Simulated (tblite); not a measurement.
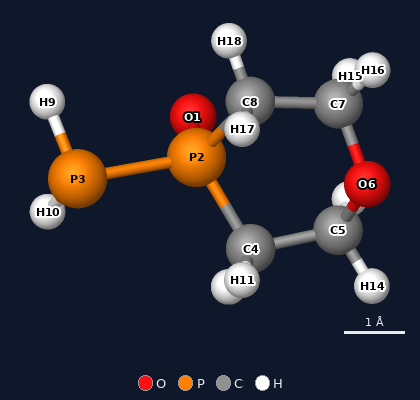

**Figure 1.** The structure as given in the input (ball-and-stick view, seen at a tilt; atoms are numbered from 1 in the order of the input). Bond lengths as drawn: C–C 1.52 Å, C–H 1.08 to 1.11 Å, C–O 1.44 Å, C–P 1.78 Å, H–P 1.41 Å, O–P 1.51 Å and P–P 2.15 Å.

## Run report: C$_{4}$H$_{10}$O$_{2}$P$_{2}$, geometry relaxation (part 1 of 2)

System: C$_{4}$H$_{10}$O$_{2}$P$_{2}$, SMILES O=P1(P)CCOCC1.
Method: GFN2-xTB geometry optimisation, gas phase (tblite 0.8.0).

## The input
```
{"job": {"kind": "relax", "xc": "GFN2-xTB", "basis": "xTB"}, "charge": 0, "multiplicity": 1}
O      0.537700    -0.554600     1.711700
P      0.797900    -0.194300     0.268100
P      2.909300    -0.278400    -0.112600
C     -0.067000    -1.254800    -0.874800
C     -1.551600    -0.959500    -0.785400
O     -1.798500     0.401900    -1.171700
C     -1.352800     1.351600    -0.191700
C      0.168300     1.414700    -0.161100
H      3.324300     0.470100     1.009300
H      3.143800    -1.532800     0.486600
H      0.296000    -1.066100    -1.881700
H      0.121400    -2.316700    -0.629900
H     -1.962100    -1.144800     0.217000
H     -2.087600    -1.594300    -1.503000
H     -1.769400     1.096000     0.794800
H     -1.759600     2.326400    -0.460200
H      0.534300     1.679500    -1.157900
H      0.506800     2.162300     0.544000
```

The first line tells a small driver script what to run in tblite; the rest is the geometry in Å.

Launch command:
```bash
OMP_NUM_THREADS=1 python <driver script> task.json out
```

## Log
```
step      E/eV     max force
  0    -731.32946    4.135
  1    -731.48274    3.073
  2    -731.56578    0.704
  3    -731.60488    0.500
  4    -731.62669    0.327
  5    -731.63352    0.237
  6    -731.64033    0.248
  7    -731.64491    0.243
  8    -731.64844    0.150
  9    -731.65060    0.099
 10    -731.65228    0.120
 11    -731.65341    0.097
 12    -731.65424    0.067
 13    -731.65499    0.068
 14    -731.65571    0.095
 15    -731.65626    0.075
 16    -731.65659    0.039
 17    -731.65678    0.031
 18    -731.65692    0.033
 19    -731.65704    0.026
 20    -731.65713    0.020
 21    -731.65721    0.021
 22    -731.65728    0.027
 23    -731.65733    0.018
 24    -731.65736    0.012
 25    -731.65737    0.009
```

## Trajectory as extended XYZ (Å, eV, eV/Å), 26 frames, from step=0 to step=25
```
18
Properties=species:S:1:pos:R:3:forces:R:3 step=0 energy=-731.32946
O     0.5377   -0.5546    1.7117    0.0020   0.4020  -1.5500
P     0.7979   -0.1943    0.2681    0.1910  -1.1110   3.9780
P     2.9093   -0.2784   -0.1126    1.3730   0.0550  -0.6370
C    -0.0670   -1.2548   -0.8748   -0.0870  -1.2710  -0.5950
C    -1.5516   -0.9595   -0.7854   -0.2930   0.8420  -0.3980
O    -1.7985    0.4019   -1.1717   -0.0650  -0.0780   0.6990
C    -1.3528    1.3516   -0.1917   -0.3130  -0.6900  -0.3250
C     0.1683    1.4147   -0.1611   -0.2040   1.0170  -0.7620
H     3.3243    0.4701    1.0093   -0.4720  -0.3120  -0.1730
H     3.1438   -1.5328    0.4866   -0.3940   0.4140   0.0260
H     0.2960   -1.0661   -1.8817   -0.0460  -0.0050  -0.2460
H     0.1214   -2.3167   -0.6299   -0.0050   0.3570   0.0030
H    -1.9621   -1.1448    0.2170    0.2160   0.0310   0.0030
H    -2.0876   -1.5943   -1.5030   -0.0660   0.2550   0.0440
H    -1.7694    1.0960    0.7948    0.2000  -0.1440  -0.0270
H    -1.7596    2.3264   -0.4602   -0.1090  -0.0300  -0.3010
H     0.5343    1.6795   -1.1579   -0.0310   0.1030  -0.0170
H     0.5068    2.1623    0.5440    0.1060   0.1660   0.2780
18
Properties=species:S:1:pos:R:3:forces:R:3 step=1 energy=-731.48274
O     0.5377   -0.5489    1.6896   -0.7840  -0.6890   2.8900
P     0.8007   -0.2102    0.3249    0.6140   0.4120  -1.8990
P     2.9289   -0.2776   -0.1217    0.8010   0.0490  -0.4380
C    -0.0682   -1.2729   -0.8834    0.0550  -0.0730   0.0270
C    -1.5558   -0.9474   -0.7911   -0.0050   0.2650  -0.1270
O    -1.7994    0.4008   -1.1617   -0.2230  -0.0090   0.2520
C    -1.3572    1.3417   -0.1963   -0.0920  -0.1100  -0.1590
C     0.1654    1.4293   -0.1719   -0.0020   0.0280   0.0520
H     3.3176    0.4657    1.0068   -0.3350  -0.2650  -0.1170
H     3.1381   -1.5269    0.4869   -0.2700   0.3290   0.0430
H     0.2954   -1.0661   -1.8852    0.0140  -0.0160  -0.1710
H     0.1214   -2.3116   -0.6298   -0.0100  -0.2060   0.0290
H    -1.9590   -1.1443    0.2171    0.2180   0.0470  -0.0650
H    -2.0885   -1.5907   -1.5024   -0.1370   0.2830   0.0000
H    -1.7666    1.0939    0.7945    0.1850  -0.1520   0.0230
H    -1.7612    2.3260   -0.4645   -0.1150  -0.2120  -0.2490
H     0.5338    1.6810   -1.1581    0.0760   0.1240  -0.2410
H     0.5083    2.1646    0.5479    0.0090   0.1940   0.1520
18
Properties=species:S:1:pos:R:3:forces:R:3 step=2 energy=-731.56578
O     0.5293   -0.5549    1.7152   -0.2600  -0.1040   0.5130
P     0.8079   -0.2095    0.3182    0.1140  -0.1120   0.3000
P     2.9421   -0.2769   -0.1285    0.5910   0.0480  -0.3800
C    -0.0680   -1.2780   -0.8851    0.0410   0.1750   0.0000
C    -1.5569   -0.9417   -0.7938    0.0720   0.0230   0.0170
O    -1.8020    0.4004   -1.1566   -0.2630   0.0320   0.0290
C    -1.3593    1.3382   -0.1991   -0.0080   0.0550  -0.0050
C     0.1647    1.4330   -0.1740    0.0490  -0.0570   0.1120
H     3.3124    0.4618    1.0050   -0.2830  -0.2160  -0.0830
H     3.1339   -1.5219    0.4875   -0.2290   0.2680   0.0440
H     0.2954   -1.0663   -1.8879    0.0120  -0.0490  -0.1300
H     0.1212   -2.3126   -0.6295   -0.0130  -0.2890   0.0390
H    -1.9560   -1.1437    0.2164    0.2170   0.0500  -0.0800
H    -2.0902   -1.5868   -1.5023   -0.1460   0.2790  -0.0240
H    -1.7639    1.0918    0.7946    0.1840  -0.1370   0.0180
H    -1.7628    2.3236   -0.4681   -0.1170  -0.2330  -0.2290
H     0.5345    1.6827   -1.1607    0.0690   0.1350  -0.2190
H     0.5088    2.1673    0.5505   -0.0310   0.1320   0.0780
18
Properties=species:S:1:pos:R:3:forces:R:3 step=3 energy=-731.60488
O     0.5210   -0.5586    1.7326   -0.0630   0.0360  -0.1090
P     0.8133   -0.2134    0.3281   -0.0030  -0.1140   0.4870
P     2.9611   -0.2756   -0.1397    0.2110   0.0380  -0.2390
C    -0.0672   -1.2788   -0.8868    0.1000   0.1370   0.0860
C    -1.5564   -0.9376   -0.7952    0.1060  -0.0830   0.0320
O    -1.8083    0.4008   -1.1529   -0.2190   0.0480  -0.0650
C    -1.3608    1.3367   -0.2009    0.0820   0.0710   0.0730
C     0.1650    1.4351   -0.1739    0.1320  -0.1190   0.0700
H     3.3040    0.4555    1.0023   -0.1970  -0.1520  -0.0440
H     3.1271   -1.5141    0.4886   -0.1560   0.1840   0.0400
H     0.2955   -1.0674   -1.8918    0.0210  -0.0530  -0.0450
H     0.1209   -2.3180   -0.6286   -0.0550  -0.1380  -0.0130
H    -1.9502   -1.1424    0.2146    0.1840   0.0350  -0.0230
H    -2.0938   -1.5794   -1.5026   -0.1350   0.2410  -0.0370
H    -1.7589    1.0881    0.7950    0.1620  -0.1060   0.0230
H    -1.7659    2.3181   -0.4746   -0.1260  -0.1700  -0.1980
H     0.5361    1.6861   -1.1661    0.0280   0.0720  -0.0360
H     0.5085    2.1712    0.5535   -0.0730   0.0730  -0.0020
18
Properties=species:S:1:pos:R:3:forces:R:3 step=4 energy=-731.62669
O     0.5128   -0.5615    1.7466    0.0530   0.0780  -0.3130
P     0.8182   -0.2176    0.3420   -0.0280  -0.0380   0.2620
P     2.9791   -0.2738   -0.1528   -0.1450   0.0230  -0.0660
C    -0.0642   -1.2781   -0.8860    0.1140   0.0590   0.0870
C    -1.5540   -0.9357   -0.7962    0.0890  -0.0460   0.0020
O    -1.8172    0.4020   -1.1509   -0.0700   0.0130  -0.0120
C    -1.3601    1.3363   -0.2009    0.1120   0.0110   0.0310
C     0.1682    1.4346   -0.1732    0.1210  -0.1090   0.0390
H     3.2937    0.4476    0.9994   -0.1070  -0.0810  -0.0190
H     3.1188   -1.5044    0.4903   -0.0810   0.0970   0.0240
H     0.2961   -1.0692   -1.8956    0.0340  -0.0490   0.0730
H     0.1193   -2.3237   -0.6285   -0.0820   0.0150  -0.0530
H    -1.9420   -1.1408    0.2131    0.1400   0.0120   0.0430
H    -2.0994   -1.5688   -1.5036   -0.1000   0.1660  -0.0440
H    -1.7518    1.0831    0.7958    0.1330  -0.0680   0.0340
H    -1.7709    2.3107   -0.4836   -0.1030  -0.0970  -0.1340
H     0.5377    1.6899   -1.1699    0.0130   0.0000   0.1120
H     0.5068    2.1756    0.5557   -0.0930   0.0130  -0.0660
18
Properties=species:S:1:pos:R:3:forces:R:3 step=5 energy=-731.63352
O     0.5103   -0.5619    1.7493    0.0570   0.0500  -0.2010
P     0.8201   -0.2189    0.3479   -0.0030   0.0080   0.0340
P     2.9829   -0.2728   -0.1584   -0.2360   0.0170  -0.0010
C    -0.0612   -1.2770   -0.8843    0.0660   0.0180   0.0520
C    -1.5518   -0.9354   -0.7967    0.0550   0.0010  -0.0020
O    -1.8212    0.4025   -1.1500    0.0200  -0.0120   0.0380
C    -1.3581    1.3362   -0.2007    0.0770  -0.0270   0.0010
C     0.1712    1.4327   -0.1722    0.0600  -0.0650   0.0160
H     3.2883    0.4436    0.9981   -0.0750  -0.0480  -0.0120
H     3.1146   -1.4994    0.4912   -0.0560   0.0580   0.0130
H     0.2969   -1.0706   -1.8955    0.0530  -0.0370   0.0960
H     0.1174   -2.3254   -0.6294   -0.0770   0.0530  -0.0500
H    -1.9369   -1.1401    0.2133    0.1210   0.0010   0.0520
H    -2.1029   -1.5625   -1.5046   -0.0660   0.1240  -0.0360
H    -1.7471    1.0802    0.7966    0.1220  -0.0440   0.0250
H    -1.7744    2.3066   -0.4889   -0.0670  -0.0760  -0.0910
H     0.5385    1.6912   -1.1693    0.0280  -0.0260   0.1270
H     0.5047    2.1774    0.5553   -0.0800   0.0030  -0.0620
18
Properties=species:S:1:pos:R:3:forces:R:3 step=6 energy=-731.64033
O     0.5089   -0.5616    1.7490    0.0360   0.0000   0.0080
P     0.8220   -0.2195    0.3522    0.0140   0.0460  -0.1980
P     2.9810   -0.2715   -0.1635   -0.2450   0.0120   0.0390
C    -0.0572   -1.2754   -0.8816   -0.0180  -0.0260  -0.0080
C    -1.5485   -0.9350   -0.7970    0.0050   0.0420   0.0030
O    -1.8244    0.4026   -1.1482    0.1020  -0.0320   0.0720
C    -1.3546    1.3354   -0.2006    0.0120  -0.0540  -0.0210
C     0.1751    1.4294   -0.1707   -0.0320   0.0100  -0.0090
H     3.2816    0.4387    0.9965   -0.0500  -0.0080  -0.0070
H     3.1093   -1.4934    0.4924   -0.0400   0.0150   0.0000
H     0.2990   -1.0727   -1.8934    0.0830  -0.0130   0.0760
H     0.1139   -2.3260   -0.6313   -0.0540   0.0550  -0.0270
H    -1.9292   -1.1394    0.2147    0.0980  -0.0100   0.0470
H    -2.1076   -1.5537   -1.5065   -0.0140   0.0740  -0.0140
H    -1.7399    1.0766    0.7980    0.1060  -0.0150   0.0140
H    -1.7790    2.3009   -0.4959   -0.0110  -0.0610  -0.0310
H     0.5400    1.6917   -1.1662    0.0600  -0.0400   0.0840
H     0.5009    2.1792    0.5537   -0.0500   0.0030  -0.0280
18
Properties=species:S:1:pos:R:3:forces:R:3 step=7 energy=-731.64491
O     0.5092   -0.5609    1.7472    0.0210  -0.0270   0.1210
P     0.8230   -0.2193    0.3522   -0.0140   0.0450  -0.2380
P     2.9743   -0.2704   -0.1660   -0.1670   0.0090   0.0350
C    -0.0549   -1.2742   -0.8798   -0.0720  -0.0460  -0.0530
C    -1.5461   -0.9344   -0.7970   -0.0240   0.0440   0.0110
O    -1.8245    0.4022   -1.1460    0.1170  -0.0320   0.0560
C    -1.3519    1.3342   -0.2006   -0.0280  -0.0500  -0.0210
C     0.1771    1.4270   -0.1697   -0.0800   0.0650  -0.0240
H     3.2762    0.4354    0.9954   -0.0450   0.0190  -0.0040
H     3.1051   -1.4893    0.4932   -0.0410  -0.0120  -0.0100
H     0.3021   -1.0744   -1.8903    0.0990   0.0070   0.0280
H     0.1104   -2.3254   -0.6330   -0.0300   0.0240   0.0020
H    -1.9222   -1.1392    0.2165    0.0750  -0.0180   0.0380
H    -2.1111   -1.5464   -1.5079    0.0200   0.0360   0.0080
H    -1.7330    1.0739    0.7992    0.0840   0.0020   0.0130
H    -1.7822    2.2959   -0.5010    0.0240  -0.0460   0.0100
H     0.5423    1.6913   -1.1624    0.0840  -0.0340   0.0160
H     0.4973    2.1803    0.5519   -0.0220   0.0120   0.0120
18
Properties=species:S:1:pos:R:3:forces:R:3 step=8 energy=-731.64844
O     0.5106   -0.5603    1.7453    0.0160  -0.0290   0.1250
P     0.8227   -0.2186    0.3497   -0.0710   0.0210  -0.1300
P     2.9652   -0.2694   -0.1671   -0.0510   0.0040   0.0090
C    -0.0544   -1.2740   -0.8793   -0.0800  -0.0450  -0.0750
C    -1.5445   -0.9336   -0.7966   -0.0300   0.0180   0.0140
O    -1.8223    0.4013   -1.1437    0.0790  -0.0170   0.0070
C    -1.3501    1.3326   -0.2008   -0.0380  -0.0220  -0.0080
C     0.1774    1.4263   -0.1693   -0.0740   0.0880  -0.0310
H     3.2712    0.4333    0.9946   -0.0500   0.0370  -0.0040
H     3.1011   -1.4865    0.4936   -0.0500  -0.0250  -0.0190
H     0.3066   -1.0756   -1.8873    0.0970   0.0190  -0.0240
H     0.1071   -2.3245   -0.6344   -0.0080  -0.0190   0.0260
H    -1.9153   -1.1393    0.2188    0.0500  -0.0220   0.0300
H    -2.1134   -1.5400   -1.5090    0.0300   0.0010   0.0230
H    -1.7260    1.0719    0.8005    0.0550   0.0080   0.0220
H    -1.7843    2.2910   -0.5048    0.0340  -0.0210   0.0360
H     0.5457    1.6903   -1.1590    0.0900  -0.0160  -0.0460
H     0.4939    2.1814    0.5506    0.0000   0.0200   0.0440
18
Properties=species:S:1:pos:R:3:forces:R:3 step=9 energy=-731.65060
O     0.5121   -0.5600    1.7448    0.0150  -0.0140   0.0590
P     0.8207   -0.2180    0.3472   -0.0970  -0.0010   0.0010
P     2.9586   -0.2687   -0.1675    0.0210   0.0010  -0.0100
C    -0.0555   -1.2746   -0.8804   -0.0450  -0.0320  -0.0640
C    -1.5440   -0.9330   -0.7960   -0.0170  -0.0130   0.0080
O    -1.8196    0.4005   -1.1425    0.0270   0.0000  -0.0320
C    -1.3495    1.3314   -0.2009   -0.0200   0.0090   0.0040
C     0.1764    1.4274   -0.1696   -0.0290   0.0720  -0.0270
H     3.2674    0.4329    0.9940   -0.0560   0.0420  -0.0060
H     3.0978   -1.4854    0.4935   -0.0570  -0.0250  -0.0240
H     0.3110   -1.0760   -1.8860    0.0770   0.0180  -0.0470
H     0.1049   -2.3243   -0.6347    0.0020  -0.0430   0.0330
H    -1.9103   -1.1399    0.2208    0.0310  -0.0200   0.0240
H    -2.1142   -1.5363   -1.5092    0.0170  -0.0250   0.0240
H    -1.7208    1.0708    0.8017    0.0310   0.0060   0.0280
H    -1.7850    2.2879   -0.5063    0.0190   0.0070   0.0430
H     0.5494    1.6894   -1.1578    0.0750  -0.0010  -0.0640
H     0.4919    2.1823    0.5506    0.0070   0.0200   0.0500
18
Properties=species:S:1:pos:R:3:forces:R:3 step=10 energy=-731.65228
O     0.5135   -0.5601    1.7455    0.0060   0.0040  -0.0170
P     0.8173   -0.2177    0.3456   -0.0780  -0.0130   0.0900
P     2.9541   -0.2682   -0.1681    0.0430  -0.0020  -0.0160
C    -0.0571   -1.2759   -0.8825    0.0090  -0.0160  -0.0340
C    -1.5440   -0.9328   -0.7955    0.0020  -0.0340  -0.0040
O    -1.8171    0.3999   -1.1421   -0.0180   0.0110  -0.0450
C    -1.3495    1.3305   -0.2009    0.0070   0.0320   0.0090
C     0.1751    1.4297   -0.1705    0.0270   0.0350  -0.0160
H     3.2632    0.4334    0.9935   -0.0580   0.0410  -0.0080
H     3.0940   -1.4850    0.4929   -0.0590  -0.0210  -0.0270
H     0.3159   -1.0759   -1.8859    0.0460   0.0080  -0.0430
H     0.1033   -2.3250   -0.6343    0.0060  -0.0450   0.0260
H    -1.9058   -1.1407    0.2228    0.0160  -0.0140   0.0130
H    -2.1146   -1.5340   -1.5088   -0.0080  -0.0470   0.0190
H    -1.7163    1.0702    0.8032    0.0110   0.0020   0.0240
H    -1.7852    2.2857   -0.5067   -0.0060   0.0360   0.0420
H     0.5537    1.6886   -1.1580    0.0480   0.0090  -0.0480
H     0.4905    2.1834    0.5516    0.0070   0.0140   0.0370
18
Properties=species:S:1:pos:R:3:forces:R:3 step=11 energy=-731.65341
O     0.5143   -0.5603    1.7467   -0.0080   0.0120  -0.0510
P     0.8139   -0.2176    0.3455   -0.0240  -0.0120   0.0930
P     2.9521   -0.2678   -0.1689    0.0220  -0.0020  -0.0090
C    -0.0580   -1.2772   -0.8846    0.0450  -0.0040  -0.0020
C    -1.5440   -0.9330   -0.7954    0.0150  -0.0340  -0.0160
O    -1.8158    0.3996   -1.1425   -0.0340   0.0130  -0.0280
C    -1.3494    1.3304   -0.2009    0.0240   0.0360   0.0040
C     0.1747    1.4321   -0.1715    0.0560   0.0000  -0.0040
H     3.2591    0.4345    0.9929   -0.0550   0.0370  -0.0100
H     3.0902   -1.4850    0.4920   -0.0550  -0.0170  -0.0260
H     0.3201   -1.0758   -1.8866    0.0180  -0.0050  -0.0220
H     0.1023   -2.3262   -0.6336    0.0070  -0.0290   0.0110
H    -1.9024   -1.1415    0.2245    0.0080  -0.0060  -0.0010
H    -2.1150   -1.5333   -1.5083   -0.0260  -0.0590   0.0140
H    -1.7128    1.0697    0.8046    0.0030   0.0010   0.0090
H    -1.7855    2.2848   -0.5061   -0.0230   0.0510   0.0400
H     0.5576    1.6883   -1.1591    0.0230   0.0130  -0.0170
H     0.4897    2.1845    0.5530    0.0050   0.0040   0.0150
18
Properties=species:S:1:pos:R:3:forces:R:3 step=12 energy=-731.65424
O     0.5143   -0.5605    1.7477   -0.0250   0.0120  -0.0440
P     0.8114   -0.2176    0.3464    0.0300  -0.0050   0.0420
P     2.9511   -0.2676   -0.1697   -0.0100  -0.0010   0.0010
C    -0.0578   -1.2784   -0.8862    0.0530   0.0040   0.0200
C    -1.5437   -0.9337   -0.7956    0.0210  -0.0190  -0.0210
O    -1.8153    0.3997   -1.1430   -0.0270   0.0070   0.0020
C    -1.3489    1.3310   -0.2010    0.0280   0.0270  -0.0040
C     0.1754    1.4339   -0.1723    0.0520  -0.0220   0.0040
H     3.2550    0.4359    0.9922   -0.0470   0.0310  -0.0100
H     3.0863   -1.4853    0.4908   -0.0470  -0.0140  -0.0220
H     0.3236   -1.0758   -1.8876   -0.0010  -0.0170   0.0030
H     0.1017   -2.3277   -0.6329    0.0080  -0.0070  -0.0030
H    -1.8996   -1.1421    0.2255    0.0060   0.0000  -0.0170
H    -2.1159   -1.5338   -1.5075   -0.0300  -0.0580   0.0140
H    -1.7102    1.0693    0.8058    0.0020   0.0030  -0.0110
H    -1.7861    2.2852   -0.5050   -0.0260   0.0490   0.0380
H     0.5609    1.6884   -1.1602    0.0060   0.0130   0.0130
H     0.4892    2.1854    0.5544    0.0060  -0.0040  -0.0050
```
